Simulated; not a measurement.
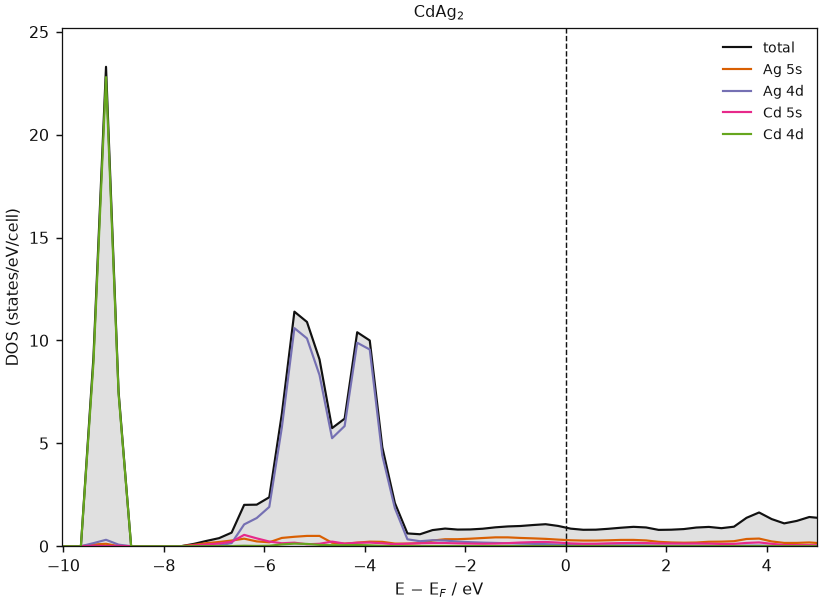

Density of states. Energies are counted from the Fermi level. The partial curves are projected on Löwdin-orthogonalised atomic shells; they sum to less than the total at higher energies, where shells without a projector contribute.

System: CdAg2, space group P1, 3 atoms in the cell, a structure borrowed from another compound.

Level of theory: DFT with r2SCAN, PAW plane waves, no spin polarisation, 5×5×6 k mesh, Fermi-Dirac smearing of 0.1 eV.

What is the density of states at the Fermi level?

It is a metal. The density of states at the Fermi level is about 0.92 per eV and cell (mean within 0.25 eV), or 0.31 per atom.

Where is the centre of the Ag 4d band?

Over the range shown, the centre of the Ag 4d weight lies 4.6 eV below the Fermi level, and the shell is essentially full.

Where is the tallest peak in the window, and which states make it?

The tallest peak in the window is at −9.2 eV; by projected weight it is Cd 4d almost alone.

The structure was built from a prototype or by substitution, so it need not be a known phase. The atoms aren't at rest in this cell (largest force 0.5 eV/Å), so the relaxed material can differ. The cell is at −5 GPa in this functional.

Run time: the run behind this (3 atoms in its input) needed 69 s (wall time) on one thread (processor not recorded). The program was a development build.
